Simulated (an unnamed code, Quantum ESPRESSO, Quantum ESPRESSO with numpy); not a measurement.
# MgI2 (invented, fluorite type): band edges in two programs, part 3 of 4

Wanted: the same band-edge quantities of MgI2 (invented, fluorite type) from two programs at one cell.

Quantum ESPRESSO 7.5 and the unnamed code; DFT PBE, scalar-relativistic, plane waves, GBRV ultrasoft pseudopotentials (the session's first sound run).

So far, gap on the ground-state mesh (eV): step 2 (ground state, Quantum ESPRESSO) 0.588.

## Step 5: Transport from the interpolated bands, Quantum ESPRESSO

Boltzmann transport with one relaxation time: doping only moves the chemical potential, and τ drops out of the Seebeck and Hall coefficients.

This step: DFT PBE, scalar-relativistic, plane waves, GBRV ultrasoft pseudopotentials (Quantum ESPRESSO with numpy post-processing).

This step gave:

- hole density-of-states mass at 300 K: 2.17 m_e, all valleys
- electron density-of-states mass at 300 K: 0.162 m_e, all valleys; rough where light
- gap used: 0.5878 eV

Mean of the diagonal. Table of Seebeck coefficient by n-type doping:

```
n-type doping (cm^-3)  300 K (μV/K)  600 K (μV/K)  900 K (μV/K)
               1.0e17          -456          -337          -125
               1.0e18          -262          -350          -198
               3.0e18             -          -265          -257
               1.0e19          -101          -174          -229
               3.0e19         -55.5          -107          -165
               1.0e20           -29         -71.4          -124
               3.0e20         -48.6         -86.6          -122
               1.0e21         -39.5           -74          -101
```

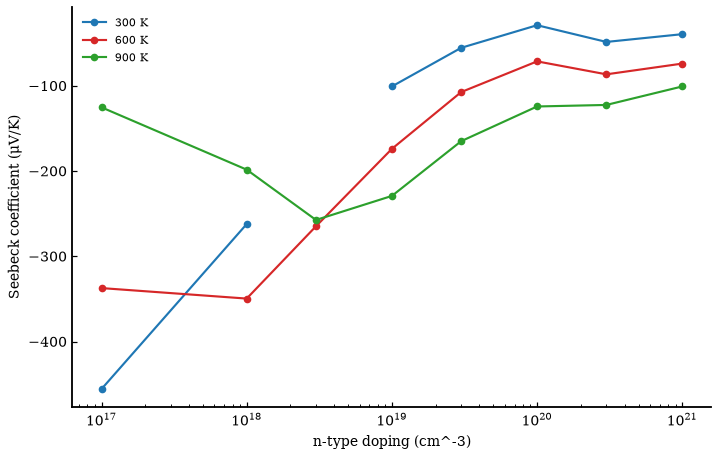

Seebeck coefficient, plotted against n-type doping.

Mean of the diagonal. Seebeck coefficient against p-type doping:

```
p-type doping (cm^-3)  300 K (μV/K)  600 K (μV/K)  900 K (μV/K)
               1.0e17           801           4.2          -104
               1.0e18           602           628           6.9
               3.0e18           508           587           247
               1.0e19           405           490           470
               3.0e19           312           397           440
               1.0e20           213           295           345
               3.0e20           132           206           255
               1.0e21          66.7           118           162
```

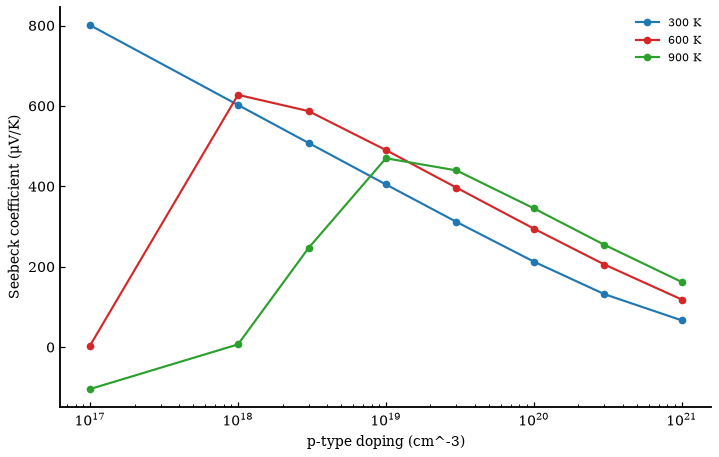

Seebeck coefficient against p-type doping.

The hot, lightly doped rows show conduction by both carriers. Its onset is set by the gap, which a semilocal level does not get right.

Settings: bands on 14×14×14 points, 692 star functions (5 a point), sums on 90×90×90; no shift of the gap.

## Step 6: Deformation potentials, Quantum ESPRESSO

Levels of different cells share no zero. Differences between bands need none; single edges are taken against the potential at the nuclei and a deep semicore band.

Numbers from this step:

- bulk modulus: 28.8 GPa
- conduction volume potential: -1.243 eV, from the deepest semicore band
- valence volume potential: 0.604 eV, from the deepest semicore band
- C11: 85.4 GPa
- C12: 0.5 GPa
- C44: -16.8 GPa
- Ξu of the X valleys: 5.697 eV, Herring-Vogt Xi_u of that conduction valley
- effective acoustic potentials: 1.24 eV, electrons, as the scattering model takes them: the volume part, with a shear part where a uniaxial potential or b and d were obtained; below cubic symmetry the r.m.s. over the strain directions that were run, each counted once
- volume deformation potential of the gap: -1.846 eV, dE_gap/dlnV
- pressure coefficient of the gap: 64 meV/GPa

Central differences at +-0.01; hydro per unit volume strain; trig: xy = yz = xz; mean over a degenerate set; potential at the nuclei: smooth potential under a Gaussian of 0.2 Å, mean over atoms; neither reference gives absolute potentials. Deformation, by row:

```
strain        band  point  kx (Å⁻¹)  ky (Å⁻¹)  kz (Å⁻¹)  dE/d(strain), from the electrostatic potential at the nuclei (eV)  the same from the deepest semicore band (eV)  lowest branch less the mean (eV)  highest branch less the mean (eV)
 hydro  conduction      Γ         0         0         0                                                             -3.192                                        -1.243                                 -                                  -
 hydro  conduction      X    -0.835         0         0                                                               0.84                                         2.789                                 -                                  -
 hydro     valence      X    -0.835         0         0                                                             -1.345                                         0.604                                 -                                  -
    zz  conduction      Γ         0         0         0                                                             -3.185                                        -1.235                                 -                                  -
    zz  conduction      X    -0.835         0         0                                                             -1.059                                         0.891                                 -                                  -
    zz  conduction      X         0         0    -0.835                                                              4.639                                         6.589                                 -                                  -
    zz     valence      X    -0.835         0         0                                                              1.378                                         3.328                                 -                                  -
    zz     valence      X         0         0    -0.835                                                             -6.793                                        -4.843                                 -                                  -
  trig  conduction      Γ         0         0         0                                                             -0.034                                        -0.026                                 -                                  -
  trig  conduction      X    -0.835         0         0                                                             -0.035                                        -0.026                                 -                                  -
  trig     valence      X    -0.835         0         0                                                              0.013                                         0.021                                 -                                  -
```

One per cent more volume, by uniform scaling, moves the gap of 0.59 eV by -18 meV.

## Step 7: Zone-centre phonons and dielectric response, Quantum ESPRESSO

Polar scattering is set by the two dielectric constants and the longitudinal optical modes, which linear response at the zone centre gives.

This step: DFT PBE, scalar-relativistic, plane waves, GBRV ultrasoft pseudopotentials (Quantum ESPRESSO 7.5).

Input file ph.in:

```
phonons
&inputph
   prefix = 'x'
   outdir = './tmp'
   fildyn = 'g.dyn'
   tr2_ph = 1.0d-16
   epsil = .true.
/
0.000000000 0.000000000 0.000000000
```

Input file scf.in:

```
&control
   calculation = 'scf'
   prefix = 'x'
   outdir = './tmp'
   pseudo_dir = './pseudo'
   tprnfor = .true.
   tstress = .true.
/
&system
   ibrav = 0
   nat = 3
   ntyp = 2
   ecutwfc = 45.0
   ecutrho = 270.0
   occupations = 'fixed'
   nbnd = 14
/
&electrons
   conv_thr = 1.0d-12
   mixing_beta = 0.7
   electron_maxstep = 100
/
ATOMIC_SPECIES
 Mg     24.3050  Mg.upf
 I     126.9045  I.upf
CELL_PARAMETERS angstrom
     0.000000000    3.763821649    3.763821649
     3.763821649    0.000000000    3.763821649
     3.763821649    3.763821649    0.000000000
ATOMIC_POSITIONS crystal
 Mg     0.000000000   0.000000000   0.000000000
 I      0.250000000   0.250000000   0.250000000
 I      0.750000000   0.750000000   0.750000000
K_POINTS automatic
 8 8 8 0 0 0
```

Command:

```sh
$ OMP_NUM_THREADS=1 mpirun -n 4 ph.x -nk 4 -in ph.in > ph.out
```

The log of the run:

```text
[banner, memory and clock lines left out]
Program PHONON v.7.5

     ./tmp/x.save/

     IMPORTANT: XC functional enforced from input :
     Exchange-correlation= PBE
                           (   1   4   3   4   0   0   0)
     Any further DFT definition will be discarded
     Please, verify this is what you really want

     G-vector sticks info

     Check: negative core charge=   -0.000002
     Reading collected, re-writing distributed wavefunctions in ./tmp/

     Number and degeneracy of irreps per q-point
       N         xq(1)         xq(2)         xq(3)   N irreps
       1   0.000000000   0.000000000   0.000000000       3
        3   3   3

     Calculation of q =    0.0000000   0.0000000   0.0000000

     phonons

     bravais-lattice index     =            0
     lattice parameter (alat)  =      10.0587  a.u.
     unit-cell volume          =     719.6374 (a.u.)^3
     number of atoms/cell      =            3
     number of atomic types    =            2
     kinetic-energy cut-off    =      45.0000  Ry
     charge density cut-off    =     270.0000  Ry
     convergence threshold     =      1.0E-16
     beta                      =       0.7000
     number of iterations used =            4
     Exchange-correlation= PBE
                           (   1   4   3   4   0   0   0)

     celldm(1)=   10.05872  celldm(2)=    0.00000  celldm(3)=    0.00000
     celldm(4)=    0.00000  celldm(5)=    0.00000  celldm(6)=    0.00000

     crystal axes: (cart. coord. in units of alat)
               a(1) = (  0.0000  0.7071  0.7071 )
               a(2) = (  0.7071  0.0000  0.7071 )
               a(3) = (  0.7071  0.7071  0.0000 )

     reciprocal axes: (cart. coord. in units 2 pi/alat)
               b(1) = ( -0.7071  0.7071  0.7071 )
               b(2) = (  0.7071 -0.7071  0.7071 )
               b(3) = (  0.7071  0.7071 -0.7071 )

     Atoms inside the unit cell:

     Cartesian axes

     site n.  atom      mass           positions (alat units)
        1  Mg     24.3050   tau(    1) = (    0.00000    0.00000    0.00000  )
        2  I     126.9045   tau(    2) = (    0.35355    0.35355    0.35355  )
        3  I     126.9045   tau(    3) = (    1.06066    1.06066    1.06066  )

     Computing dynamical matrix for
                    q = (   0.0000000   0.0000000   0.0000000 )

     49 Sym.Ops. (with q -> -q+G )

     G cutoff =  691.9741  (  53977 G-vectors)     FFT grid: ( 54, 54, 54)
     G cutoff =  461.3161  (  29363 G-vectors)  smooth grid: ( 45, 45, 45)
     number of k points=    29
                       cart. coord. in units 2pi/alat
        k(    1) = (   0.0000000   0.0000000   0.0000000), wk =   0.0039062
        k(    2) = (   0.0883883   0.0883883  -0.0883883), wk =   0.0312500
        k(    3) = (   0.1767767   0.1767767  -0.1767767), wk =   0.0312500
        k(    4) = (   0.2651650   0.2651650  -0.2651650), wk =   0.0312500
        k(    5) = (  -0.3535534  -0.3535534   0.3535534), wk =   0.0156250
        k(    6) = (   0.1767767   0.0000000   0.0000000), wk =   0.0234375
        k(    7) = (   0.2651650   0.0883883  -0.0883883), wk =   0.0937500
        k(    8) = (   0.3535534   0.1767767  -0.1767767), wk =   0.0937500
        k(    9) = (  -0.2651650  -0.4419417   0.4419417), wk =   0.0937500
        k(   10) = (  -0.1767767  -0.3535534   0.3535534), wk =   0.0937500
        k(   11) = (  -0.0883883  -0.2651650   0.2651650), wk =   0.0937500
        k(   12) = (   0.0000000  -0.1767767   0.1767767), wk =   0.0468750
        k(   13) = (   0.3535534   0.0000000   0.0000000), wk =   0.0234375
        k(   14) = (   0.4419417   0.0883883  -0.0883883), wk =   0.0937500
        k(   15) = (  -0.1767767  -0.5303301   0.5303301), wk =   0.0937500
        k(   16) = (  -0.0883883  -0.4419417   0.4419417), wk =   0.0937500
[...]
k(   22) = (   0.3535534   0.1767767   0.0000000), wk =   0.0937500
        k(   23) = (  -0.2651650  -0.4419417   0.6187184), wk =   0.1875000
        k(   24) = (  -0.1767767  -0.3535534   0.5303301), wk =   0.0937500
        k(   25) = (  -0.1767767  -0.5303301   0.7071068), wk =   0.0937500
        k(   26) = (  -0.0883883  -0.4419417   0.6187184), wk =   0.1875000
        k(   27) = (   0.0000000  -0.3535534   0.5303301), wk =   0.0937500
        k(   28) = (  -0.7071068   0.1767767  -0.0000000), wk =   0.0468750
        k(   29) = (  -0.7071068   0.3535534   0.0000000), wk =   0.0234375

     PseudoPot. # 1 for Mg read from file:
     ./pseudo/Mg.upf
     Pseudo is Ultrasoft, Zval = 10.0
     Using radial grid of  821 points,  7 beta functions with:
                l(1) =   0
                l(2) =   0
                l(3) =   0
                l(4) =   1
                l(5) =   1
                l(6) =   2
                l(7) =   2
     Q(r) pseudized with  8 coefficients,  rinner =    1.200   1.200   1.200
                                                       1.200   1.200

     PseudoPot. # 2 for I  read from file:
     ./pseudo/I.upf
     Pseudo is Ultrasoft + core correction, Zval =  7.0
     Using radial grid of  893 points,  6 beta functions with:
                l(1) =   0
                l(2) =   0
                l(3) =   1
                l(4) =   1
                l(5) =   2
                l(6) =   2
     Q(r) pseudized with  8 coefficients,  rinner =    1.500   1.500   1.500
                                                       1.500   1.500

     Mode symmetry, O_h (m-3m)  point group:

     Electric field:
     Dielectric constant
     Born effective charges as d Force / d E

     Atomic displacements:
     There are    3 irreducible representations

     Representation     1      3 modes -  To be done

     Representation     2      3 modes -  To be done

     Representation     3      3 modes -  To be done

     Alpha used in Ewald sum =   2.6000

     Electric Fields Calculation

      thresh= 1.000E-02 alpha_mix =  0.700 |ddv_scf|^2 =  1.717E-07

      thresh= 4.144E-05 alpha_mix =  0.700 |ddv_scf|^2 =  1.409E-08

      thresh= 1.187E-05 alpha_mix =  0.700 |ddv_scf|^2 =  4.201E-10

      thresh= 2.050E-06 alpha_mix =  0.700 |ddv_scf|^2 =  2.666E-12

      thresh= 1.633E-07 alpha_mix =  0.700 |ddv_scf|^2 =  2.898E-14

      thresh= 1.702E-08 alpha_mix =  0.700 |ddv_scf|^2 =  8.178E-16

      thresh= 2.860E-09 alpha_mix =  0.700 |ddv_scf|^2 =  2.771E-17

     End of electric fields calculation

          Dielectric constant in cartesian axis

          (       5.520033011      -0.000000000      -0.000000000 )
          (      -0.000000000       5.520033011      -0.000000000 )
          (      -0.000000000      -0.000000000       5.520033011 )

          Effective charges (d Force / dE) in cartesian axis without acoustic sum rule applied (asr)

           atom    1  Mg    Mean Z*:        2.97289
      Ex  (        2.97289        0.00000        0.00000 )
      Ey  (        0.00000        2.97289        0.00000 )
      Ez  (        0.00000        0.00000        2.97289 )
           atom    2  I     Mean Z*:       -1.49009
      Ex  (       -1.49009       -0.00000        0.00000 )
      Ey  (        0.00000       -1.49009        0.00000 )
      Ez  (        0.00000       -0.00000       -1.49009 )
           atom    3  I     Mean Z*:       -1.49009
      Ex  (       -1.49009        0.00000       -0.00000 )
      Ey  (        0.00000       -1.49009        0.00000 )
      Ez  (       -0.00000        0.00000       -1.49009 )

          Effective charges Sum: Mean:       -0.00729
             -0.00729        0.00000        0.00000
              0.00000       -0.00729        0.00000
              0.00000        0.00000       -0.00729

          Effective charges (d Force / dE) in cartesian axis with asr applied:
           atom    1  Mg    Mean Z*:        2.97532
      E*x (        2.97532       -0.00000       -0.00000 )
      E*y (       -0.00000        2.97532       -0.00000 )
      E*z (       -0.00000        0.00000        2.97532 )
           atom    2  I     Mean Z*:       -1.48766
      E*x (       -1.48766       -0.00000        0.00000 )
      E*y (       -0.00000       -1.48766       -0.00000 )
      E*z (        0.00000       -0.00000       -1.48766 )
           atom    3  I     Mean Z*:       -1.48766
      E*x (       -1.48766        0.00000       -0.00000 )
      E*y (        0.00000       -1.48766        0.00000 )
      E*z (       -0.00000        0.00000       -1.48766 )

     Representation #   1 modes #   1   2   3

     Self-consistent Calculation

      thresh= 1.000E-02 alpha_mix =  0.700 |ddv_scf|^2 =  6.377E-08

      thresh= 2.525E-05 alpha_mix =  0.700 |ddv_scf|^2 =  1.146E-08

      thresh= 1.071E-05 alpha_mix =  0.700 |ddv_scf|^2 =  2.662E-10

      thresh= 1.632E-06 alpha_mix =  0.700 |ddv_scf|^2 =  1.997E-12

      thresh= 1.413E-07 alpha_mix =  0.700 |ddv_scf|^2 =  3.135E-15

      thresh= 5.599E-09 alpha_mix =  0.700 |ddv_scf|^2 =  1.636E-16

      thresh= 1.279E-09 alpha_mix =  0.700 |ddv_scf|^2 =  1.497E-18

     End of self-consistent calculation

     Convergence has been achieved

     Representation #   2 modes #   4   5   6

     Self-consistent Calculation

      thresh= 1.000E-02 alpha_mix =  0.700 |ddv_scf|^2 =  1.899E-08

      thresh= 1.378E-05 alpha_mix =  0.700 |ddv_scf|^2 =  1.253E-09

[...]
End of self-consistent calculation

     Convergence has been achieved

     Representation #   3 modes #   7   8   9

     Self-consistent Calculation

      thresh= 1.000E-02 alpha_mix =  0.700 |ddv_scf|^2 =  4.374E-07

      thresh= 6.614E-05 alpha_mix =  0.700 |ddv_scf|^2 =  1.020E-08

      thresh= 1.010E-05 alpha_mix =  0.700 |ddv_scf|^2 =  3.873E-10

      thresh= 1.968E-06 alpha_mix =  0.700 |ddv_scf|^2 =  3.319E-11

      thresh= 5.761E-07 alpha_mix =  0.700 |ddv_scf|^2 =  1.143E-12

      thresh= 1.069E-07 alpha_mix =  0.700 |ddv_scf|^2 =  1.050E-14

      thresh= 1.025E-08 alpha_mix =  0.700 |ddv_scf|^2 =  3.974E-16

      thresh= 1.994E-09 alpha_mix =  0.700 |ddv_scf|^2 =  6.390E-18

     End of self-consistent calculation

     Convergence has been achieved

     Number of q in the star =    1
     List of q in the star:
          1   0.000000000   0.000000000   0.000000000

          Dielectric constant in cartesian axis

          (       5.520033011      -0.000000000      -0.000000000 )
          (      -0.000000000       5.520033011      -0.000000000 )
          (      -0.000000000      -0.000000000       5.520033011 )

          Effective charges (d Force / dE) in cartesian axis without acoustic sum rule applied (asr)

           atom    1  Mg    Mean Z*:        2.97289
      Ex  (        2.97289        0.00000        0.00000 )
      Ey  (        0.00000        2.97289        0.00000 )
      Ez  (        0.00000        0.00000        2.97289 )
           atom    2  I     Mean Z*:       -1.49009
      Ex  (       -1.49009       -0.00000        0.00000 )
      Ey  (        0.00000       -1.49009        0.00000 )
      Ez  (        0.00000       -0.00000       -1.49009 )
           atom    3  I     Mean Z*:       -1.49009
      Ex  (       -1.49009        0.00000       -0.00000 )
      Ey  (        0.00000       -1.49009        0.00000 )
      Ez  (       -0.00000        0.00000       -1.49009 )

          Effective charges Sum: Mean:       -0.00729
             -0.00729        0.00000        0.00000
              0.00000       -0.00729        0.00000
              0.00000        0.00000       -0.00729

          Effective charges (d Force / dE) in cartesian axis with asr applied:
           atom    1  Mg    Mean Z*:        2.97532
      E*x (        2.97532       -0.00000       -0.00000 )
      E*y (       -0.00000        2.97532       -0.00000 )
      E*z (       -0.00000        0.00000        2.97532 )
           atom    2  I     Mean Z*:       -1.48766
      E*x (       -1.48766       -0.00000        0.00000 )
      E*y (       -0.00000       -1.48766       -0.00000 )
      E*z (        0.00000       -0.00000       -1.48766 )
           atom    3  I     Mean Z*:       -1.48766
      E*x (       -1.48766        0.00000       -0.00000 )
      E*y (        0.00000       -1.48766        0.00000 )
      E*z (       -0.00000        0.00000       -1.48766 )

     Diagonalizing the dynamical matrix

     q = (    0.000000000   0.000000000   0.000000000 )

 **************************************************************************
     freq (    1) =      -1.272274 [THz] =     -42.438496 [cm-1]
     freq (    2) =      -1.272274 [THz] =     -42.438496 [cm-1]
     freq (    3) =      -1.272274 [THz] =     -42.438496 [cm-1]
     freq (    4) =      -0.134758 [THz] =      -4.495049 [cm-1]
     freq (    5) =      -0.134758 [THz] =      -4.495049 [cm-1]
     freq (    6) =      -0.134758 [THz] =      -4.495049 [cm-1]
     freq (    7) =       2.488980 [THz] =      83.023423 [cm-1]
     freq (    8) =       2.488980 [THz] =      83.023423 [cm-1]
     freq (    9) =       2.488980 [THz] =      83.023423 [cm-1]
 **************************************************************************

     Mode symmetry, O_h (m-3m)  point group:

     freq (   1-   3) =        -42.4  [cm-1]   --> T_1u G_15  G_4- I
     freq (   4-   6) =         -4.5  [cm-1]   --> T_1u G_15  G_4- I
     freq (   7-   9) =         83.0  [cm-1]   --> T_2g G_25' G_5+ R
```

ε∞:

```
5.52 0.00 0.00
0.00 5.52 0.00
0.00 0.00 5.52
```

Born charge (rows field, columns displacement), before the sum rule (e), principal values of the symmetric part by kind of site:

```
atom  atoms with these values    low  middle   high   mean
 Mg1                        1   2.97    2.97   2.97   2.97
  I2                        2  -1.49   -1.49  -1.49  -1.49
```

In full for I2:

```
-1.49  0.00  0.00
 0.00 -1.49  0.00
 0.00  0.00 -1.49
```

[end of part 3 of 4]

[Launcher and loader lines and one remark on files are left out of these logs.]

[Logs are printed without paths, hosts, clocks, repeated set-up lines and the standing remarks that a program may print on its own settings, such as how far it seeks lower states.]

[Hosts, paths, dates, database ids (printed as entryN), source tags and the programs' standing remarks are cut or masked in the printed files.]
